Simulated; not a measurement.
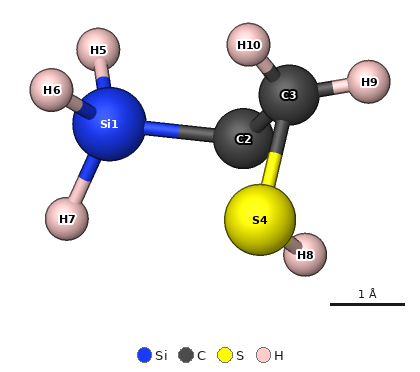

Figure 1. The structure as given in the input (ball-and-stick view, seen at a tilt; atoms are numbered from 1 in the order of the input). Bond lengths as drawn: C–C 1.45 Å, C–H 1.10 to 1.11 Å, C–S 1.84 Å, C–Si 1.87 Å, H–S 1.38 Å and H–Si 1.49 to 1.51 Å.

## Run report: C₂H₆SSi, molecular dynamics (part 1 of 3)

System: C₂H₆SSi.
Method: RKS PBE0/def2-SVP.

It belongs to a series of runs on one base structure; here: dynamics from the highest image of the converged band. Figures and captions count atoms from 1; the log counts them from 0 in places.

### The input
```yaml
crystal:
  periodic: [false, false, false]
  atoms:
    - { symbol: Si, position_ang: [-0.907334, 1.15789, 0.355021] }
    - { symbol: C, position_ang: [0.197186, 0.095694, -0.708194] }
    - { symbol: C, position_ang: [1.259162, -0.69381, -0.1074] }
    - { symbol: S, position_ang: [-0.1443, -1.881168, -0.174374] }
    - { symbol: H, position_ang: [-0.463885, 2.575664, 0.160073] }
    - { symbol: H, position_ang: [-0.859639, 0.845949, 1.8308] }
    - { symbol: H, position_ang: [-2.324581, 1.032539, -0.097677] }
    - { symbol: H, position_ang: [-0.305409, -1.547927, -1.501692] }
    - { symbol: H, position_ang: [2.104766, -1.0461, -0.716431] }
    - { symbol: H, position_ang: [1.527233, -0.589831, 0.962873] }
basis:
  gaussian: { orbitals: def2-SVP }
hamiltonian:
  xc: pbe0
md:
  timestep: 0.5
  n_steps: 200
  ensemble: nve
  temperature: 100.0
  initial_velocities: maxwell_boltzmann
  seed: 9188
```

Run on 2 threads of Intel Xeon @ 2.90GHz (Ice Lake), 16 GiB of memory available, shared host.

Launched with:
```bash
dft run input.yaml --threads 2 --pin off --max-ram 3072MiB --backend cpu --events-out ev --progress --plain --runs-dir out
```

### What the program printed
```
Engine: dft, x86_64-unknown-linux-gnu
Functional definition: PBE0
  parameter a = 0.25
  parameter kappa = 0.804
  parameter beta = 0.06672455060314922
  exchange = (1 - a)*pbe_x(kappa = kappa, mu = beta*pi^2/3) + a*exact_x
  correlation = pbe_c(beta = beta)
1014 factors; integrals over basis functions are off by at most 3.3e-4 eV
mean field evaluation 1: about -20857.3572 eV, gradient 4.8e1 eV
mean field evaluation 2: about -20831.4981 eV, gradient 9.9e1 eV
mean field evaluation 4: about -20863.5465 eV, gradient 7.1e0 eV
mean field evaluation 8: about -20863.6956 eV, gradient 1.0e-1 eV
mean field evaluation 16: about -20863.6956 eV, gradient 5.1e-5 eV
mean field -20863.69563826 eV, -766.7266727853 hartree, gradient 5.1e-5 eV, S^2 0.000000; 0 other end points of the search recorded, 0 dependent functions left out
the calculation of the forces begins
reference -20863.69566393 eV, -766.7266737287 hartree; 24, 24 occupied and 70, 70 virtual orbitals, 1014 factors
md step     0: t =     0.00 fs  T =   100.0 K  F+E_penalty+E_count = -20863.69563826 eV  E_kin = 0.103408 eV  conserved = -20863.59223026 eV  (28 SCF iters)
these checks for a lower state are left out or cut short: starts, cluster_reference, orbital_swaps, neighbouring_geometries, increment
1014 factors; integrals over basis functions are off by at most 3.2e-4 eV
mean field -20863.69284788 eV, -766.7265702408 hartree, gradient 1.6e-5 eV, S^2 0.000000; 0 other end points of the search recorded, 0 dependent functions left out
the calculation of the forces begins
reference -20863.69287355 eV, -766.7265711842 hartree; 24, 24 occupied and 70, 70 virtual orbitals, 1014 factors
md step     1: t =     0.50 fs  T =    97.3 K  F+E_penalty+E_count = -20863.69284788 eV  E_kin = 0.100657 eV  conserved = -20863.59219122 eV  (26 SCF iters)
[... from here on the SCF iterations and repeated set-up lines of each step are left out, up to the last step ...]
md step     2: t =     1.00 fs  T =    89.8 K  F+E_penalty+E_count = -20863.68492515 eV  E_kin = 0.092852 eV  conserved = -20863.59207281 eV  (26 SCF iters)
md step     3: t =     1.50 fs  T =    79.1 K  F+E_penalty+E_count = -20863.67375070 eV  E_kin = 0.081847 eV  conserved = -20863.59190392 eV  (26 SCF iters)
md step     4: t =     2.00 fs  T =    67.9 K  F+E_penalty+E_count = -20863.66197734 eV  E_kin = 0.070243 eV  conserved = -20863.59173463 eV  (26 SCF iters)
md step     5: t =     2.50 fs  T =    58.6 K  F+E_penalty+E_count = -20863.65225945 eV  E_kin = 0.060644 eV  conserved = -20863.59161551 eV  (25 SCF iters)
md step     6: t =     3.00 fs  T =    53.1 K  F+E_penalty+E_count = -20863.64646362 eV  E_kin = 0.054884 eV  conserved = -20863.59157948 eV  (25 SCF iters)
md step     7: t =     3.50 fs  T =    51.8 K  F+E_penalty+E_count = -20863.64516567 eV  E_kin = 0.053539 eV  conserved = -20863.59162692 eV  (25 SCF iters)
md step     8: t =     4.00 fs  T =    54.1 K  F+E_penalty+E_count = -20863.64763856 eV  E_kin = 0.055910 eV  conserved = -20863.59172876 eV  (27 SCF iters)
md step     9: t =     4.50 fs  T =    58.5 K  F+E_penalty+E_count = -20863.65229148 eV  E_kin = 0.060449 eV  conserved = -20863.59184255 eV  (27 SCF iters)
md step    10: t =     5.00 fs  T =    63.2 K  F+E_penalty+E_count = -20863.65732155 eV  E_kin = 0.065390 eV  conserved = -20863.59193143 eV  (27 SCF iters)
md step    11: t =     5.50 fs  T =    67.0 K  F+E_penalty+E_count = -20863.66129246 eV  E_kin = 0.069317 eV  conserved = -20863.59197552 eV  (25 SCF iters)
md step    12: t =     6.00 fs  T =    69.1 K  F+E_penalty+E_count = -20863.66345760 eV  E_kin = 0.071484 eV  conserved = -20863.59197316 eV  (26 SCF iters)
md step    13: t =     6.50 fs  T =    69.5 K  F+E_penalty+E_count = -20863.66379871 eV  E_kin = 0.071862 eV  conserved = -20863.59193679 eV  (27 SCF iters)
md step    14: t =     7.00 fs  T =    68.6 K  F+E_penalty+E_count = -20863.66285379 eV  E_kin = 0.070971 eV  conserved = -20863.59188303 eV  (27 SCF iters)
md step    15: t =     7.50 fs  T =    67.3 K  F+E_penalty+E_count = -20863.66145563 eV  E_kin = 0.069628 eV  conserved = -20863.59182747 eV  (26 SCF iters)
md step    16: t =     8.00 fs  T =    66.4 K  F+E_penalty+E_count = -20863.66047604 eV  E_kin = 0.068693 eV  conserved = -20863.59178348 eV  (26 SCF iters)
md step    17: t =     8.50 fs  T =    66.6 K  F+E_penalty+E_count = -20863.66062552 eV  E_kin = 0.068869 eV  conserved = -20863.59175613 eV  (27 SCF iters)
md step    18: t =     9.00 fs  T =    68.3 K  F+E_penalty+E_count = -20863.66234973 eV  E_kin = 0.070603 eV  conserved = -20863.59174675 eV  (27 SCF iters)
md step    19: t =     9.50 fs  T =    71.6 K  F+E_penalty+E_count = -20863.66581158 eV  E_kin = 0.074061 eV  conserved = -20863.59175082 eV  (27 SCF iters)
md step    20: t =    10.00 fs  T =    76.6 K  F+E_penalty+E_count = -20863.67096533 eV  E_kin = 0.079206 eV  conserved = -20863.59175894 eV  (27 SCF iters)
md step    21: t =    10.50 fs  T =    83.1 K  F+E_penalty+E_count = -20863.67770982 eV  E_kin = 0.085952 eV  conserved = -20863.59175786 eV  (28 SCF iters)
md step    22: t =    11.00 fs  T =    91.3 K  F+E_penalty+E_count = -20863.68609860 eV  E_kin = 0.094365 eV  conserved = -20863.59173342 eV  (26 SCF iters)
md step    23: t =    11.50 fs  T =   101.4 K  F+E_penalty+E_count = -20863.69655539 eV  E_kin = 0.104879 eV  conserved = -20863.59167678 eV  (27 SCF iters)
md step    24: t =    12.00 fs  T =   114.5 K  F+E_penalty+E_count = -20863.71000536 eV  E_kin = 0.118416 eV  conserved = -20863.59158972 eV  (31 SCF iters)
md step    25: t =    12.50 fs  T =   131.8 K  F+E_penalty+E_count = -20863.72783122 eV  E_kin = 0.136343 eV  conserved = -20863.59148838 eV  (31 SCF iters)
md step    26: t =    13.00 fs  T =   154.9 K  F+E_penalty+E_count = -20863.75161391 eV  E_kin = 0.160216 eV  conserved = -20863.59139754 eV  (30 SCF iters)
md step    27: t =    13.50 fs  T =   185.1 K  F+E_penalty+E_count = -20863.78274910 eV  E_kin = 0.191411 eV  conserved = -20863.59133774 eV  (30 SCF iters)
md step    28: t =    14.00 fs  T =   223.2 K  F+E_penalty+E_count = -20863.82214912 eV  E_kin = 0.230841 eV  conserved = -20863.59130827 eV  (30 SCF iters)
md step    29: t =    14.50 fs  T =   269.8 K  F+E_penalty+E_count = -20863.87026422 eV  E_kin = 0.278982 eV  conserved = -20863.59128263 eV  (30 SCF iters)
md step    30: t =    15.00 fs  T =   325.2 K  F+E_penalty+E_count = -20863.92750087 eV  E_kin = 0.336281 eV  conserved = -20863.59122036 eV  (31 SCF iters)
md step    31: t =    15.50 fs  T =   390.5 K  F+E_penalty+E_count = -20863.99487608 eV  E_kin = 0.403789 eV  conserved = -20863.59108704 eV  (30 SCF iters)
md step    32: t =    16.00 fs  T =   467.8 K  F+E_penalty+E_count = -20864.07458253 eV  E_kin = 0.483701 eV  conserved = -20863.59088168 eV  (30 SCF iters)
md step    33: t =    16.50 fs  T =   560.3 K  F+E_penalty+E_count = -20864.17008119 eV  E_kin = 0.579422 eV  conserved = -20863.59065903 eV  (30 SCF iters)
md step    34: t =    17.00 fs  T =   671.9 K  F+E_penalty+E_count = -20864.28539229 eV  E_kin = 0.694842 eV  conserved = -20863.59055047 eV  (30 SCF iters)
md step    35: t =    17.50 fs  T =   805.1 K  F+E_penalty+E_count = -20864.42331043 eV  E_kin = 0.832535 eV  conserved = -20863.59077500 eV  (30 SCF iters)
md step    36: t =    18.00 fs  T =   958.2 K  F+E_penalty+E_count = -20864.58244619 eV  E_kin = 0.990845 eV  conserved = -20863.59160085 eV  (30 SCF iters)
md step    37: t =    18.50 fs  T =  1122.4 K  F+E_penalty+E_count = -20864.75376136 eV  E_kin = 1.160610 eV  conserved = -20863.59315089 eV  (30 SCF iters)
md step    38: t =    19.00 fs  T =  1280.8 K  F+E_penalty+E_count = -20864.91944948 eV  E_kin = 1.324485 eV  conserved = -20863.59496407 eV  (30 SCF iters)
md step    39: t =    19.50 fs  T =  1416.2 K  F+E_penalty+E_count = -20865.06002745 eV  E_kin = 1.464447 eV  conserved = -20863.59558027 eV  (30 SCF iters)
md step    40: t =    20.00 fs  T =  1528.5 K  F+E_penalty+E_count = -20865.17394059 eV  E_kin = 1.580624 eV  conserved = -20863.59331654 eV  (27 SCF iters)
md step    41: t =    20.50 fs  T =  1651.4 K  F+E_penalty+E_count = -20865.29684973 eV  E_kin = 1.707651 eV  conserved = -20863.58919876 eV  (30 SCF iters)
md step    42: t =    21.00 fs  T =  1832.9 K  F+E_penalty+E_count = -20865.48357420 eV  E_kin = 1.895368 eV  conserved = -20863.58820610 eV  (29 SCF iters)
md step    43: t =    21.50 fs  T =  2080.0 K  F+E_penalty+E_count = -20865.74412011 eV  E_kin = 2.150864 eV  conserved = -20863.59325579 eV  (30 SCF iters)
md step    44: t =    22.00 fs  T =  2330.8 K  F+E_penalty+E_count = -20866.01037938 eV  E_kin = 2.410234 eV  conserved = -20863.60014538 eV  (30 SCF iters)
md step    45: t =    22.50 fs  T =  2501.4 K  F+E_penalty+E_count = -20866.19016987 eV  E_kin = 2.586675 eV  conserved = -20863.60349464 eV  (30 SCF iters)
md step    46: t =    23.00 fs  T =  2547.7 K  F+E_penalty+E_count = -20866.23718196 eV  E_kin = 2.634574 eV  conserved = -20863.60260807 eV  (30 SCF iters)
md step    47: t =    23.50 fs  T =  2478.5 K  F+E_penalty+E_count = -20866.16270704 eV  E_kin = 2.562991 eV  conserved = -20863.59971653 eV  (30 SCF iters)
md step    48: t =    24.00 fs  T =  2330.8 K  F+E_penalty+E_count = -20866.00695780 eV  E_kin = 2.410196 eV  conserved = -20863.59676150 eV  (30 SCF iters)
md step    49: t =    24.50 fs  T =  2144.2 K  F+E_penalty+E_count = -20865.81181528 eV  E_kin = 2.217263 eV  conserved = -20863.59455258 eV  (29 SCF iters)
md step    50: t =    25.00 fs  T =  1949.1 K  F+E_penalty+E_count = -20865.60873127 eV  E_kin = 2.015572 eV  conserved = -20863.59315964 eV  (30 SCF iters)
md step    51: t =    25.50 fs  T =  1764.8 K  F+E_penalty+E_count = -20865.41733273 eV  E_kin = 1.824952 eV  conserved = -20863.59238058 eV  (30 SCF iters)
md step    52: t =    26.00 fs  T =  1601.7 K  F+E_penalty+E_count = -20865.24824502 eV  E_kin = 1.656261 eV  conserved = -20863.59198439 eV  (29 SCF iters)
md step    53: t =    26.50 fs  T =  1464.8 K  F+E_penalty+E_count = -20865.10648877 eV  E_kin = 1.514692 eV  conserved = -20863.59179645 eV  (30 SCF iters)
md step    54: t =    27.00 fs  T =  1356.2 K  F+E_penalty+E_count = -20864.99409259 eV  E_kin = 1.402381 eV  conserved = -20863.59171131 eV  (30 SCF iters)
md step    55: t =    27.50 fs  T =  1276.5 K  F+E_penalty+E_count = -20864.91169794 eV  E_kin = 1.320022 eV  conserved = -20863.59167559 eV  (30 SCF iters)
md step    56: t =    28.00 fs  T =  1225.9 K  F+E_penalty+E_count = -20864.85937077 eV  E_kin = 1.267701 eV  conserved = -20863.59166928 eV  (30 SCF iters)
md step    57: t =    28.50 fs  T =  1204.2 K  F+E_penalty+E_count = -20864.83690415 eV  E_kin = 1.245214 eV  conserved = -20863.59169003 eV  (30 SCF iters)
md step    58: t =    29.00 fs  T =  1210.8 K  F+E_penalty+E_count = -20864.84383813 eV  E_kin = 1.252092 eV  conserved = -20863.59174655 eV  (30 SCF iters)
md step    59: t =    29.50 fs  T =  1245.0 K  F+E_penalty+E_count = -20864.87931360 eV  E_kin = 1.287457 eV  conserved = -20863.59185682 eV  (26 SCF iters)
md step    60: t =    30.00 fs  T =  1305.3 K  F+E_penalty+E_count = -20864.94179955 eV  E_kin = 1.349750 eV  conserved = -20863.59204954 eV  (31 SCF iters)
md step    61: t =    30.50 fs  T =  1389.0 K  F+E_penalty+E_count = -20865.02867178 eV  E_kin = 1.436303 eV  conserved = -20863.59236919 eV  (31 SCF iters)
md step    62: t =    31.00 fs  T =  1491.8 K  F+E_penalty+E_count = -20865.13556227 eV  E_kin = 1.542673 eV  conserved = -20863.59288904 eV  (31 SCF iters)
md step    63: t =    31.50 fs  T =  1606.8 K  F+E_penalty+E_count = -20865.25530759 eV  E_kin = 1.661580 eV  conserved = -20863.59372787 eV  (31 SCF iters)
md step    64: t =    32.00 fs  T =  1722.5 K  F+E_penalty+E_count = -20865.37625266 eV  E_kin = 1.781183 eV  conserved = -20863.59506934 eV  (31 SCF iters)
md step    65: t =    32.50 fs  T =  1820.5 K  F+E_penalty+E_count = -20865.47972522 eV  E_kin = 1.882588 eV  conserved = -20863.59713684 eV  (31 SCF iters)
md step    66: t =    33.00 fs  T =  1873.4 K  F+E_penalty+E_count = -20865.53721612 eV  E_kin = 1.937194 eV  conserved = -20863.60002222 eV  (30 SCF iters)
md step    67: t =    33.50 fs  T =  1844.1 K  F+E_penalty+E_count = -20865.51012531 eV  E_kin = 1.906958 eV  conserved = -20863.60316766 eV  (30 SCF iters)
md step    68: t =    34.00 fs  T =  1697.4 K  F+E_penalty+E_count = -20865.35974156 eV  E_kin = 1.755204 eV  conserved = -20863.60453776 eV  (30 SCF iters)
md step    69: t =    34.50 fs  T =  1428.6 K  F+E_penalty+E_count = -20865.07808444 eV  E_kin = 1.477337 eV  conserved = -20863.60074730 eV  (30 SCF iters)
md step    70: t =    35.00 fs  T =  1104.7 K  F+E_penalty+E_count = -20864.73326911 eV  E_kin = 1.142316 eV  conserved = -20863.59095298 eV  (29 SCF iters)
md step    71: t =    35.50 fs  T =   860.7 K  F+E_penalty+E_count = -20864.47237915 eV  E_kin = 0.890040 eV  conserved = -20863.58233930 eV  (30 SCF iters)
md step    72: t =    36.00 fs  T =   806.3 K  F+E_penalty+E_count = -20864.41783587 eV  E_kin = 0.833770 eV  conserved = -20863.58406544 eV  (30 SCF iters)
md step    73: t =    36.50 fs  T =   921.5 K  F+E_penalty+E_count = -20864.54626176 eV  E_kin = 0.952899 eV  conserved = -20863.59336303 eV  (30 SCF iters)
md step    74: t =    37.00 fs  T =  1085.3 K  F+E_penalty+E_count = -20864.72263471 eV  E_kin = 1.122241 eV  conserved = -20863.60039396 eV  (30 SCF iters)
md step    75: t =    37.50 fs  T =  1191.3 K  F+E_penalty+E_count = -20864.83343413 eV  E_kin = 1.231869 eV  conserved = -20863.60156541 eV  (30 SCF iters)
md step    76: t =    38.00 fs  T =  1206.1 K  F+E_penalty+E_count = -20864.84641621 eV  E_kin = 1.247154 eV  conserved = -20863.59926206 eV  (29 SCF iters)
md step    77: t =    38.50 fs  T =  1149.1 K  F+E_penalty+E_count = -20864.78455181 eV  E_kin = 1.188267 eV  conserved = -20863.59628485 eV  (26 SCF iters)
md step    78: t =    39.00 fs  T =  1056.3 K  F+E_penalty+E_count = -20864.68622487 eV  E_kin = 1.092316 eV  conserved = -20863.59390908 eV  (30 SCF iters)
md step    79: t =    39.50 fs  T =   959.3 K  F+E_penalty+E_count = -20864.58439456 eV  E_kin = 0.992039 eV  conserved = -20863.59235585 eV  (29 SCF iters)
md step    80: t =    40.00 fs  T =   880.0 K  F+E_penalty+E_count = -20864.50145200 eV  E_kin = 0.909987 eV  conserved = -20863.59146500 eV  (30 SCF iters)
md step    81: t =    40.50 fs  T =   831.2 K  F+E_penalty+E_count = -20864.45055608 eV  E_kin = 0.859530 eV  conserved = -20863.59102654 eV  (30 SCF iters)
md step    82: t =    41.00 fs  T =   819.5 K  F+E_penalty+E_count = -20864.43830379 eV  E_kin = 0.847428 eV  conserved = -20863.59087571 eV  (28 SCF iters)
md step    83: t =    41.50 fs  T =   847.2 K  F+E_penalty+E_count = -20864.46701243 eV  E_kin = 0.876110 eV  conserved = -20863.59090252 eV  (28 SCF iters)
md step    84: t =    42.00 fs  T =   914.2 K  F+E_penalty+E_count = -20864.53634632 eV  E_kin = 0.945312 eV  conserved = -20863.59103474 eV  (30 SCF iters)
md step    85: t =    42.50 fs  T =  1018.5 K  F+E_penalty+E_count = -20864.64443210 eV  E_kin = 1.053204 eV  conserved = -20863.59122794 eV  (29 SCF iters)
md step    86: t =    43.00 fs  T =  1157.6 K  F+E_penalty+E_count = -20864.78856237 eV  E_kin = 1.197094 eV  conserved = -20863.59146868 eV  (30 SCF iters)
md step    87: t =    43.50 fs  T =  1328.4 K  F+E_penalty+E_count = -20864.96542710 eV  E_kin = 1.373643 eV  conserved = -20863.59178459 eV  (30 SCF iters)
md step    88: t =    44.00 fs  T =  1526.4 K  F+E_penalty+E_count = -20865.17070895 eV  E_kin = 1.578458 eV  conserved = -20863.59225092 eV  (30 SCF iters)
md step    89: t =    44.50 fs  T =  1745.5 K  F+E_penalty+E_count = -20865.39794732 eV  E_kin = 1.804973 eV  conserved = -20863.59297465 eV  (30 SCF iters)
```

The PBE0/def2-SVP dynamics run behind this (10 atoms in its input) took 5.6 min on 2 threads of Intel Xeon Platinum 8375C (Ice Lake). The machine was shared, so the time is rough. The program was a development build.
